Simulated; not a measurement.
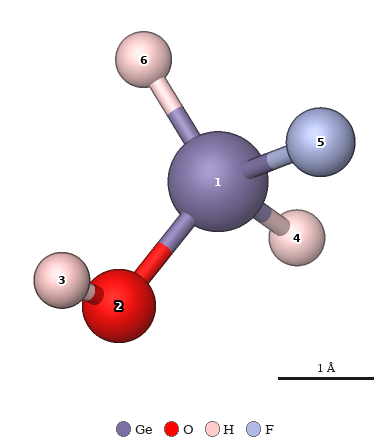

Fig. 1: The input geometry (ball-and-stick view, seen at a tilt; atoms are numbered from 1 in the order of the input). Sticks mark near contacts. Bond lengths as drawn: F–Ge 1.74 Å, Ge–H 1.52 to 1.53 Å, Ge–O 1.76 Å and H–O 0.97 Å.

**GeH3OF: molecular dynamics (part 1 of 4)**

GeH3OF, computed with RKS r2SCAN-D4/def2-SVP.

It belongs to a series of runs on one base structure; here: dynamics from the start. Figures and captions count atoms from 1; the log counts them from 0 in places.

Input:
```yaml
crystal:
  periodic: [false, false, false]
  atoms:
    - { symbol: Ge, position_ang: [0.014908, -0.077853, -0.015956] }
    - { symbol: O, position_ang: [0.016437, -0.065598, 1.748839] }
    - { symbol: H, position_ang: [-0.865009, -0.173601, 2.130405] }
    - { symbol: H, position_ang: [1.475797, 0.05238, -0.430732] }
    - { symbol: F, position_ang: [-0.831781, 1.347188, -0.55701] }
    - { symbol: H, position_ang: [-0.779552, -1.257816, -0.590246] }
basis:
  gaussian: { orbitals: def2-SVP }
hamiltonian:
  xc: r2scan
  dispersion: d4
md:
  timestep: 0.5
  n_steps: 250
  ensemble: nvt_langevin
  temperature: 500.0
  initial_velocities: maxwell_boltzmann
  seed: 386533
  friction: 0.001
```

Launched with:
```bash
dft run input.yaml --threads 2 --pin off --max-ram 3072MiB --backend cpu --events-out ev --progress --plain --runs-dir out
```

The program's output:
```
Engine: dft, aarch64-unknown-linux-gnu
Functional definition: r2SCAN
  parameter k0 = 0.174
  parameter k1 = 0.065
  parameter a1 = 4.9479
  exchange = r2scan_x(k0 = k0, k1 = k1, a1 = a1)
  correlation = r2scan_c
816 factors; their error is unknown
mean field evaluation 1: about -61313.4397 eV, gradient 6.0e1 eV
mean field evaluation 2: about -61289.0855 eV, gradient 1.3e2 eV
mean field evaluation 4: about -61319.0163 eV, gradient 1.0e1 eV
mean field evaluation 8: about -61319.1492 eV, gradient 8.7e-2 eV
mean field -61319.14925388 eV, -2253.4371714680 hartree, gradient 7.2e-5 eV, S^2 0.000000; 0 other end points of the search recorded, 0 dependent functions left out
the calculation of the forces begins
reference -61319.14926200 eV, -2253.4371717663 hartree; 26, 26 occupied and 49, 49 virtual orbitals, 816 factors
md step     0: t =     0.00 fs  T =   416.7 K  F+E_penalty+E_count = -61319.16646761 eV  E_kin = 0.323150 eV  (24 SCF iters)
these checks for a lower state are left out or cut short: starts, cluster_reference, orbital_swaps, neighbouring_geometries, increment
816 factors; their error is unknown
mean field evaluation 16: about -61319.1885 eV, gradient 1.2e-3 eV
mean field -61319.14623643 eV, -2253.4370605786 hartree, gradient 5.9e-5 eV, S^2 0.000000; 0 other end points of the search recorded, 0 dependent functions left out
the calculation of the forces begins
reference -61319.14624455 eV, -2253.4370608772 hartree; 26, 26 occupied and 49, 49 virtual orbitals, 816 factors
md step     1: t =     0.50 fs  T =   404.5 K  F+E_penalty+E_count = -61319.16344599 eV  E_kin = 0.313740 eV  (26 SCF iters)
[... from here on the SCF iterations and repeated set-up lines of each step are left out, up to the last step ...]
md step     2: t =     1.00 fs  T =   400.2 K  F+E_penalty+E_count = -61319.15500258 eV  E_kin = 0.310376 eV  (26 SCF iters)
md step     3: t =     1.50 fs  T =   388.0 K  F+E_penalty+E_count = -61319.14231353 eV  E_kin = 0.300947 eV  (26 SCF iters)
md step     4: t =     2.00 fs  T =   378.7 K  F+E_penalty+E_count = -61319.12806711 eV  E_kin = 0.293736 eV  (26 SCF iters)
md step     5: t =     2.50 fs  T =   358.7 K  F+E_penalty+E_count = -61319.11471810 eV  E_kin = 0.278212 eV  (26 SCF iters)
md step     6: t =     3.00 fs  T =   346.1 K  F+E_penalty+E_count = -61319.10321025 eV  E_kin = 0.268401 eV  (25 SCF iters)
md step     7: t =     3.50 fs  T =   333.1 K  F+E_penalty+E_count = -61319.09401954 eV  E_kin = 0.258332 eV  (26 SCF iters)
md step     8: t =     4.00 fs  T =   331.1 K  F+E_penalty+E_count = -61319.08752016 eV  E_kin = 0.256803 eV  (26 SCF iters)
md step     9: t =     4.50 fs  T =   320.3 K  F+E_penalty+E_count = -61319.08332988 eV  E_kin = 0.248401 eV  (26 SCF iters)
md step    10: t =     5.00 fs  T =   314.9 K  F+E_penalty+E_count = -61319.08073122 eV  E_kin = 0.244195 eV  (26 SCF iters)
md step    11: t =     5.50 fs  T =   311.3 K  F+E_penalty+E_count = -61319.07820143 eV  E_kin = 0.241413 eV  (26 SCF iters)
md step    12: t =     6.00 fs  T =   303.2 K  F+E_penalty+E_count = -61319.07420399 eV  E_kin = 0.235143 eV  (26 SCF iters)
md step    13: t =     6.50 fs  T =   284.0 K  F+E_penalty+E_count = -61319.06824600 eV  E_kin = 0.220244 eV  (26 SCF iters)
md step    14: t =     7.00 fs  T =   269.4 K  F+E_penalty+E_count = -61319.06018543 eV  E_kin = 0.208959 eV  (26 SCF iters)
md step    15: t =     7.50 fs  T =   250.0 K  F+E_penalty+E_count = -61319.05023862 eV  E_kin = 0.193855 eV  (26 SCF iters)
md step    16: t =     8.00 fs  T =   239.1 K  F+E_penalty+E_count = -61319.03829578 eV  E_kin = 0.185424 eV  (26 SCF iters)
md step    17: t =     8.50 fs  T =   224.2 K  F+E_penalty+E_count = -61319.02424267 eV  E_kin = 0.173889 eV  (26 SCF iters)
md step    18: t =     9.00 fs  T =   205.3 K  F+E_penalty+E_count = -61319.00895020 eV  E_kin = 0.159254 eV  (26 SCF iters)
md step    19: t =     9.50 fs  T =   185.5 K  F+E_penalty+E_count = -61318.99401064 eV  E_kin = 0.143876 eV  (27 SCF iters)
md step    20: t =    10.00 fs  T =   175.6 K  F+E_penalty+E_count = -61318.98062927 eV  E_kin = 0.136216 eV  (27 SCF iters)
md step    21: t =    10.50 fs  T =   163.1 K  F+E_penalty+E_count = -61318.97052784 eV  E_kin = 0.126520 eV  (27 SCF iters)
md step    22: t =    11.00 fs  T =   157.3 K  F+E_penalty+E_count = -61318.96508396 eV  E_kin = 0.122017 eV  (23 SCF iters)
md step    23: t =    11.50 fs  T =   158.8 K  F+E_penalty+E_count = -61318.96434926 eV  E_kin = 0.123165 eV  (23 SCF iters)
md step    24: t =    12.00 fs  T =   161.0 K  F+E_penalty+E_count = -61318.96792891 eV  E_kin = 0.124846 eV  (27 SCF iters)
md step    25: t =    12.50 fs  T =   168.6 K  F+E_penalty+E_count = -61318.97427163 eV  E_kin = 0.130770 eV  (27 SCF iters)
md step    26: t =    13.00 fs  T =   177.1 K  F+E_penalty+E_count = -61318.98171138 eV  E_kin = 0.137363 eV  (27 SCF iters)
md step    27: t =    13.50 fs  T =   182.6 K  F+E_penalty+E_count = -61318.98925126 eV  E_kin = 0.141655 eV  (27 SCF iters)
md step    28: t =    14.00 fs  T =   195.5 K  F+E_penalty+E_count = -61318.99604355 eV  E_kin = 0.151608 eV  (27 SCF iters)
md step    29: t =    14.50 fs  T =   205.6 K  F+E_penalty+E_count = -61319.00115199 eV  E_kin = 0.159462 eV  (27 SCF iters)
md step    30: t =    15.00 fs  T =   208.3 K  F+E_penalty+E_count = -61319.00463496 eV  E_kin = 0.161547 eV  (27 SCF iters)
md step    31: t =    15.50 fs  T =   214.9 K  F+E_penalty+E_count = -61319.00688462 eV  E_kin = 0.166671 eV  (26 SCF iters)
md step    32: t =    16.00 fs  T =   215.2 K  F+E_penalty+E_count = -61319.00815311 eV  E_kin = 0.166863 eV  (26 SCF iters)
md step    33: t =    16.50 fs  T =   215.9 K  F+E_penalty+E_count = -61319.00782921 eV  E_kin = 0.167481 eV  (26 SCF iters)
md step    34: t =    17.00 fs  T =   218.8 K  F+E_penalty+E_count = -61319.00530726 eV  E_kin = 0.169657 eV  (26 SCF iters)
md step    35: t =    17.50 fs  T =   217.4 K  F+E_penalty+E_count = -61319.00080808 eV  E_kin = 0.168597 eV  (26 SCF iters)
md step    36: t =    18.00 fs  T =   213.7 K  F+E_penalty+E_count = -61318.99585978 eV  E_kin = 0.165722 eV  (26 SCF iters)
md step    37: t =    18.50 fs  T =   211.7 K  F+E_penalty+E_count = -61318.99305582 eV  E_kin = 0.164166 eV  (26 SCF iters)
md step    38: t =    19.00 fs  T =   211.6 K  F+E_penalty+E_count = -61318.99474755 eV  E_kin = 0.164119 eV  (26 SCF iters)
md step    39: t =    19.50 fs  T =   222.3 K  F+E_penalty+E_count = -61319.00201339 eV  E_kin = 0.172410 eV  (26 SCF iters)
md step    40: t =    20.00 fs  T =   247.1 K  F+E_penalty+E_count = -61319.01443593 eV  E_kin = 0.191666 eV  (26 SCF iters)
md step    41: t =    20.50 fs  T =   265.0 K  F+E_penalty+E_count = -61319.03023880 eV  E_kin = 0.205560 eV  (26 SCF iters)
md step    42: t =    21.00 fs  T =   278.0 K  F+E_penalty+E_count = -61319.04675291 eV  E_kin = 0.215575 eV  (26 SCF iters)
md step    43: t =    21.50 fs  T =   295.8 K  F+E_penalty+E_count = -61319.06102280 eV  E_kin = 0.229414 eV  (26 SCF iters)
md step    44: t =    22.00 fs  T =   302.8 K  F+E_penalty+E_count = -61319.07056687 eV  E_kin = 0.234804 eV  (26 SCF iters)
md step    45: t =    22.50 fs  T =   315.2 K  F+E_penalty+E_count = -61319.07435842 eV  E_kin = 0.244449 eV  (26 SCF iters)
md step    46: t =    23.00 fs  T =   321.7 K  F+E_penalty+E_count = -61319.07312297 eV  E_kin = 0.249526 eV  (26 SCF iters)
md step    47: t =    23.50 fs  T =   308.2 K  F+E_penalty+E_count = -61319.06876159 eV  E_kin = 0.238999 eV  (26 SCF iters)
md step    48: t =    24.00 fs  T =   303.8 K  F+E_penalty+E_count = -61319.06310429 eV  E_kin = 0.235588 eV  (26 SCF iters)
md step    49: t =    24.50 fs  T =   297.3 K  F+E_penalty+E_count = -61319.05792567 eV  E_kin = 0.230602 eV  (26 SCF iters)
md step    50: t =    25.00 fs  T =   292.6 K  F+E_penalty+E_count = -61319.05408117 eV  E_kin = 0.226961 eV  (26 SCF iters)
md step    51: t =    25.50 fs  T =   285.3 K  F+E_penalty+E_count = -61319.05136348 eV  E_kin = 0.221281 eV  (26 SCF iters)
md step    52: t =    26.00 fs  T =   286.2 K  F+E_penalty+E_count = -61319.04987676 eV  E_kin = 0.221946 eV  (26 SCF iters)
md step    53: t =    26.50 fs  T =   285.3 K  F+E_penalty+E_count = -61319.05085593 eV  E_kin = 0.221282 eV  (26 SCF iters)
md step    54: t =    27.00 fs  T =   288.2 K  F+E_penalty+E_count = -61319.05524113 eV  E_kin = 0.223548 eV  (26 SCF iters)
md step    55: t =    27.50 fs  T =   301.4 K  F+E_penalty+E_count = -61319.06309921 eV  E_kin = 0.233744 eV  (26 SCF iters)
md step    56: t =    28.00 fs  T =   323.5 K  F+E_penalty+E_count = -61319.07481597 eV  E_kin = 0.250928 eV  (26 SCF iters)
md step    57: t =    28.50 fs  T =   347.6 K  F+E_penalty+E_count = -61319.08929558 eV  E_kin = 0.269560 eV  (26 SCF iters)
md step    58: t =    29.00 fs  T =   373.7 K  F+E_penalty+E_count = -61319.10451672 eV  E_kin = 0.289829 eV  (25 SCF iters)
md step    59: t =    29.50 fs  T =   395.9 K  F+E_penalty+E_count = -61319.11794090 eV  E_kin = 0.307044 eV  (26 SCF iters)
md step    60: t =    30.00 fs  T =   413.6 K  F+E_penalty+E_count = -61319.12711682 eV  E_kin = 0.320765 eV  (26 SCF iters)
md step    61: t =    30.50 fs  T =   413.6 K  F+E_penalty+E_count = -61319.13040932 eV  E_kin = 0.320786 eV  (26 SCF iters)
md step    62: t =    31.00 fs  T =   409.4 K  F+E_penalty+E_count = -61319.12714539 eV  E_kin = 0.317537 eV  (26 SCF iters)
md step    63: t =    31.50 fs  T =   389.6 K  F+E_penalty+E_count = -61319.11788431 eV  E_kin = 0.302170 eV  (26 SCF iters)
md step    64: t =    32.00 fs  T =   372.4 K  F+E_penalty+E_count = -61319.10491060 eV  E_kin = 0.288848 eV  (26 SCF iters)
md step    65: t =    32.50 fs  T =   353.5 K  F+E_penalty+E_count = -61319.09132371 eV  E_kin = 0.274182 eV  (26 SCF iters)
md step    66: t =    33.00 fs  T =   334.9 K  F+E_penalty+E_count = -61319.08004192 eV  E_kin = 0.259757 eV  (26 SCF iters)
md step    67: t =    33.50 fs  T =   325.1 K  F+E_penalty+E_count = -61319.07279638 eV  E_kin = 0.252145 eV  (26 SCF iters)
md step    68: t =    34.00 fs  T =   322.4 K  F+E_penalty+E_count = -61319.06948851 eV  E_kin = 0.250031 eV  (26 SCF iters)
md step    69: t =    34.50 fs  T =   321.3 K  F+E_penalty+E_count = -61319.06948058 eV  E_kin = 0.249160 eV  (26 SCF iters)
md step    70: t =    35.00 fs  T =   333.0 K  F+E_penalty+E_count = -61319.07173368 eV  E_kin = 0.258265 eV  (26 SCF iters)
md step    71: t =    35.50 fs  T =   335.9 K  F+E_penalty+E_count = -61319.07411554 eV  E_kin = 0.260521 eV  (26 SCF iters)
md step    72: t =    36.00 fs  T =   334.9 K  F+E_penalty+E_count = -61319.07505934 eV  E_kin = 0.259719 eV  (26 SCF iters)
md step    73: t =    36.50 fs  T =   333.7 K  F+E_penalty+E_count = -61319.07332599 eV  E_kin = 0.258776 eV  (26 SCF iters)
md step    74: t =    37.00 fs  T =   327.7 K  F+E_penalty+E_count = -61319.06829658 eV  E_kin = 0.254183 eV  (26 SCF iters)
md step    75: t =    37.50 fs  T =   324.2 K  F+E_penalty+E_count = -61319.05979936 eV  E_kin = 0.251438 eV  (26 SCF iters)
md step    76: t =    38.00 fs  T =   320.4 K  F+E_penalty+E_count = -61319.04789475 eV  E_kin = 0.248494 eV  (26 SCF iters)
md step    77: t =    38.50 fs  T =   306.3 K  F+E_penalty+E_count = -61319.03220153 eV  E_kin = 0.237520 eV  (26 SCF iters)
md step    78: t =    39.00 fs  T =   277.7 K  F+E_penalty+E_count = -61319.01337964 eV  E_kin = 0.215353 eV  (26 SCF iters)
md step    79: t =    39.50 fs  T =   256.8 K  F+E_penalty+E_count = -61318.99328950 eV  E_kin = 0.199162 eV  (26 SCF iters)
md step    80: t =    40.00 fs  T =   223.7 K  F+E_penalty+E_count = -61318.97430180 eV  E_kin = 0.173494 eV  (26 SCF iters)
md step    81: t =    40.50 fs  T =   206.0 K  F+E_penalty+E_count = -61318.95844161 eV  E_kin = 0.159734 eV  (26 SCF iters)
md step    82: t =    41.00 fs  T =   194.2 K  F+E_penalty+E_count = -61318.94757982 eV  E_kin = 0.150624 eV  (26 SCF iters)
md step    83: t =    41.50 fs  T =   191.7 K  F+E_penalty+E_count = -61318.94289199 eV  E_kin = 0.148643 eV  (26 SCF iters)
md step    84: t =    42.00 fs  T =   191.5 K  F+E_penalty+E_count = -61318.94446800 eV  E_kin = 0.148507 eV  (26 SCF iters)
md step    85: t =    42.50 fs  T =   199.2 K  F+E_penalty+E_count = -61318.95130307 eV  E_kin = 0.154486 eV  (26 SCF iters)
md step    86: t =    43.00 fs  T =   212.3 K  F+E_penalty+E_count = -61318.96086635 eV  E_kin = 0.164649 eV  (26 SCF iters)
md step    87: t =    43.50 fs  T =   220.7 K  F+E_penalty+E_count = -61318.97050226 eV  E_kin = 0.171143 eV  (26 SCF iters)
md step    88: t =    44.00 fs  T =   228.6 K  F+E_penalty+E_count = -61318.97925077 eV  E_kin = 0.177255 eV  (26 SCF iters)
md step    89: t =    44.50 fs  T =   229.7 K  F+E_penalty+E_count = -61318.98686525 eV  E_kin = 0.178180 eV  (26 SCF iters)
md step    90: t =    45.00 fs  T =   242.2 K  F+E_penalty+E_count = -61318.99247164 eV  E_kin = 0.187873 eV  (26 SCF iters)
md step    91: t =    45.50 fs  T =   252.4 K  F+E_penalty+E_count = -61318.99552023 eV  E_kin = 0.195753 eV  (26 SCF iters)
md step    92: t =    46.00 fs  T =   247.6 K  F+E_penalty+E_count = -61318.99574693 eV  E_kin = 0.192058 eV  (26 SCF iters)
md step    93: t =    46.50 fs  T =   237.0 K  F+E_penalty+E_count = -61318.99294214 eV  E_kin = 0.183846 eV  (26 SCF iters)
md step    94: t =    47.00 fs  T =   226.2 K  F+E_penalty+E_count = -61318.98725285 eV  E_kin = 0.175429 eV  (27 SCF iters)
md step    95: t =    47.50 fs  T =   216.7 K  F+E_penalty+E_count = -61318.97962898 eV  E_kin = 0.168073 eV  (27 SCF iters)
md step    96: t =    48.00 fs  T =   211.5 K  F+E_penalty+E_count = -61318.97261044 eV  E_kin = 0.164026 eV  (27 SCF iters)
md step    97: t =    48.50 fs  T =   203.9 K  F+E_penalty+E_count = -61318.96906469 eV  E_kin = 0.158152 eV  (26 SCF iters)
md step    98: t =    49.00 fs  T =   193.0 K  F+E_penalty+E_count = -61318.97123312 eV  E_kin = 0.149664 eV  (25 SCF iters)
md step    99: t =    49.50 fs  T =   197.8 K  F+E_penalty+E_count = -61318.97995025 eV  E_kin = 0.153444 eV  (26 SCF iters)
md step   100: t =    50.00 fs  T =   206.9 K  F+E_penalty+E_count = -61318.99445593 eV  E_kin = 0.160467 eV  (27 SCF iters)
md step   101: t =    50.50 fs  T =   232.1 K  F+E_penalty+E_count = -61319.01334998 eV  E_kin = 0.180009 eV  (26 SCF iters)
md step   102: t =    51.00 fs  T =   255.9 K  F+E_penalty+E_count = -61319.03291993 eV  E_kin = 0.198443 eV  (26 SCF iters)
md step   103: t =    51.50 fs  T =   269.2 K  F+E_penalty+E_count = -61319.04885895 eV  E_kin = 0.208795 eV  (26 SCF iters)
md step   104: t =    52.00 fs  T =   278.6 K  F+E_penalty+E_count = -61319.05885269 eV  E_kin = 0.216069 eV  (26 SCF iters)
md step   105: t =    52.50 fs  T =   278.7 K  F+E_penalty+E_count = -61319.06257113 eV  E_kin = 0.216115 eV  (26 SCF iters)
md step   106: t =    53.00 fs  T =   268.1 K  F+E_penalty+E_count = -61319.06143482 eV  E_kin = 0.207910 eV  (26 SCF iters)
md step   107: t =    53.50 fs  T =   258.1 K  F+E_penalty+E_count = -61319.05774450 eV  E_kin = 0.200200 eV  (26 SCF iters)
md step   108: t =    54.00 fs  T =   239.6 K  F+E_penalty+E_count = -61319.05338700 eV  E_kin = 0.185840 eV  (27 SCF iters)
md step   109: t =    54.50 fs  T =   233.6 K  F+E_penalty+E_count = -61319.04964329 eV  E_kin = 0.181161 eV  (26 SCF iters)
md step   110: t =    55.00 fs  T =   225.1 K  F+E_penalty+E_count = -61319.04759440 eV  E_kin = 0.174612 eV  (26 SCF iters)
md step   111: t =    55.50 fs  T =   223.3 K  F+E_penalty+E_count = -61319.04745684 eV  E_kin = 0.173179 eV  (26 SCF iters)
md step   112: t =    56.00 fs  T =   222.3 K  F+E_penalty+E_count = -61319.04832877 eV  E_kin = 0.172409 eV  (26 SCF iters)
md step   113: t =    56.50 fs  T =   221.3 K  F+E_penalty+E_count = -61319.05006372 eV  E_kin = 0.171598 eV  (26 SCF iters)
md step   114: t =    57.00 fs  T =   229.1 K  F+E_penalty+E_count = -61319.05312621 eV  E_kin = 0.177645 eV  (26 SCF iters)
md step   115: t =    57.50 fs  T =   239.1 K  F+E_penalty+E_count = -61319.05863196 eV  E_kin = 0.185414 eV  (26 SCF iters)
md step   116: t =    58.00 fs  T =   253.2 K  F+E_penalty+E_count = -61319.06798258 eV  E_kin = 0.196405 eV  (26 SCF iters)
md step   117: t =    58.50 fs  T =   269.4 K  F+E_penalty+E_count = -61319.08092030 eV  E_kin = 0.208936 eV  (26 SCF iters)
md step   118: t =    59.00 fs  T =   288.6 K  F+E_penalty+E_count = -61319.09554238 eV  E_kin = 0.223814 eV  (26 SCF iters)
md step   119: t =    59.50 fs  T =   303.3 K  F+E_penalty+E_count = -61319.10946160 eV  E_kin = 0.235220 eV  (26 SCF iters)
md step   120: t =    60.00 fs  T =   310.2 K  F+E_penalty+E_count = -61319.12057618 eV  E_kin = 0.240590 eV  (26 SCF iters)
md step   121: t =    60.50 fs  T =   315.6 K  F+E_penalty+E_count = -61319.12707255 eV  E_kin = 0.244803 eV  (26 SCF iters)
md step   122: t =    61.00 fs  T =   316.6 K  F+E_penalty+E_count = -61319.12823219 eV  E_kin = 0.245546 eV  (26 SCF iters)
md step   123: t =    61.50 fs  T =   318.5 K  F+E_penalty+E_count = -61319.12415509 eV  E_kin = 0.247038 eV  (26 SCF iters)
md step   124: t =    62.00 fs  T =   306.8 K  F+E_penalty+E_count = -61319.11577186 eV  E_kin = 0.237947 eV  (26 SCF iters)
md step   125: t =    62.50 fs  T =   290.3 K  F+E_penalty+E_count = -61319.10493194 eV  E_kin = 0.225123 eV  (26 SCF iters)
md step   126: t =    63.00 fs  T =   272.3 K  F+E_penalty+E_count = -61319.09418087 eV  E_kin = 0.211162 eV  (26 SCF iters)
md step   127: t =    63.50 fs  T =   266.5 K  F+E_penalty+E_count = -61319.08612887 eV  E_kin = 0.206697 eV  (26 SCF iters)
md step   128: t =    64.00 fs  T =   271.6 K  F+E_penalty+E_count = -61319.08159510 eV  E_kin = 0.210606 eV  (26 SCF iters)
md step   129: t =    64.50 fs  T =   275.0 K  F+E_penalty+E_count = -61319.08082867 eV  E_kin = 0.213308 eV  (26 SCF iters)
md step   130: t =    65.00 fs  T =   276.1 K  F+E_penalty+E_count = -61319.08333556 eV  E_kin = 0.214169 eV  (26 SCF iters)
md step   131: t =    65.50 fs  T =   279.6 K  F+E_penalty+E_count = -61319.08759188 eV  E_kin = 0.216833 eV  (26 SCF iters)
md step   132: t =    66.00 fs  T =   288.5 K  F+E_penalty+E_count = -61319.09185877 eV  E_kin = 0.223777 eV  (26 SCF iters)
md step   133: t =    66.50 fs  T =   285.3 K  F+E_penalty+E_count = -61319.09445028 eV  E_kin = 0.221278 eV  (26 SCF iters)
```

Time and hardware: the r2SCAN-D4/def2-SVP dynamics run behind this (6 atoms in its input) took 6.9 min of wall time on 2 threads of Arm Neoverse V1, with a peak memory of 0.16 GiB. The host was shared, and the program was a development build.
